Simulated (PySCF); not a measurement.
C₃H₁₀F₃NSi₂

The calculation's input:

```
{"job": {"kind": "nmr", "xc": "PBE0", "basis": "pcSseg-1"}, "charge": 0, "multiplicity": 1}
C     -1.646933    -0.958972     0.834641
Si    -0.599159     0.007949    -0.423984
N     -1.337781     0.444997    -1.916606
C      1.105572    -0.755692    -0.725775
Si     2.351521    -0.661016     0.720032
C     -0.359563     1.770682     0.374327
F     -1.483405     2.522737     0.309358
F     -0.034808     1.716890     1.684372
F      0.604762     2.507414    -0.212486
H     -2.574556    -0.439304     1.062221
H     -1.908103    -1.940596     0.450165
H     -1.117303    -1.105072     1.771556
H     -1.561078    -0.254851    -2.604183
H     -1.995195     1.207687    -1.959887
H      0.968055    -1.801549    -0.997797
H      1.556989    -0.275240    -1.593580
H      1.756197    -1.267349     1.914062
H      2.728776     0.725446     0.972543
H      3.536208    -1.434910     0.333558
```

Command:

```sh
OMP_NUM_THREADS=1 python probes_run.py task.json out
```

Geometry: GFN2-xTB.

Theory: PySCF 2.14.0, PBE0/pcSseg-1, SCF density, gas phase, non-relativistic.

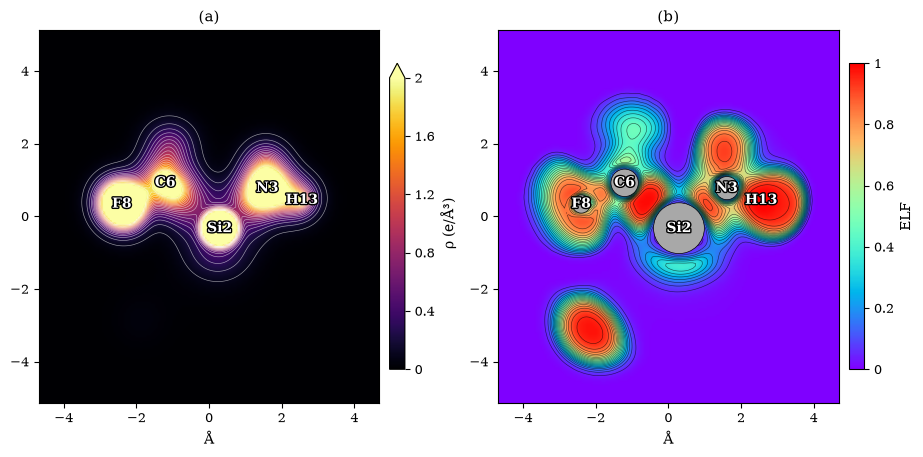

Figure 1. (a) total electron density; (b) electron localisation function on the plane of atoms Si2, N3 and H13. Grey discs cover the atomic cores in the ELF map.

Question: What do the fields say about this system?

Answer: The plane passes through Si, N, C, F and H nuclei. C–F (1.35 Å): the density is about 2.3 e/Å³ at the midpoint, with its minimum of 1.8 e/Å³ about 0.5 Å from C; the ELF peaks at about 0.85 between the atoms (a polar covalent bond). Si–N (1.72 Å): ρ at the midpoint is about 1.1 e/Å³; the ELF peaks at about 0.90 between the atoms (a polar covalent bond). N–H (1.01 Å): ρ at the midpoint is about 2.8 e/Å³; the ELF climbs to about 1 towards the hydrogen, as it does in any bond to H: a covalent bond by its length. C–Si (1.95 Å): ρ at the midpoint is about 0.93 e/Å³; the ELF peaks at about 1 between the atoms (a shared electron pair). The ELF also peaks beside F8, away from the bonds: lone-pair regions.

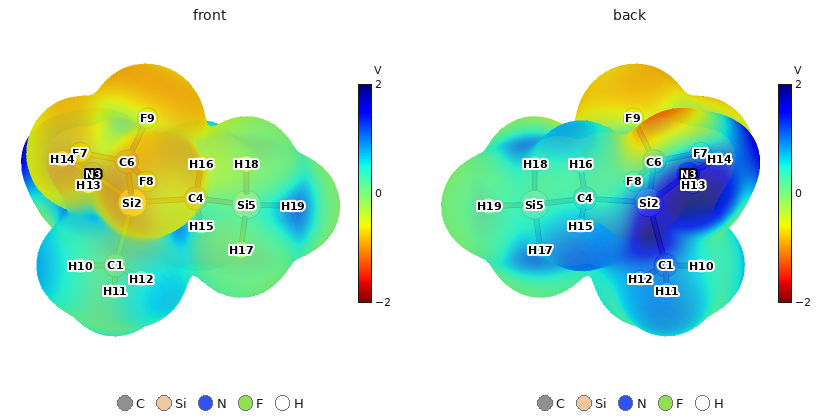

Figure 2. The molecular electrostatic potential painted on the density surface at 0.002 e/bohr³, seen from the front and from behind; the colour scale runs from red (negative) to blue (positive).

Question: Describe the electrostatic potential map.

Answer: The most negative region (about −1.1 V) lies over N3, the most positive (about +1.9 V) over Si2 and H13. N3 is a likely acceptor of a hydrogen bond.

Question: How polar is the molecule by this calculation?

Answer: Its dipole moment is 3.63 D.

Run time: the PBE0/pcSseg-1 NMR shielding run behind this (19 atoms in its input) took 58 s on one thread of Arm Neoverse V1, with a peak memory of 1 GiB. The host was shared with other jobs, which can slow a run.
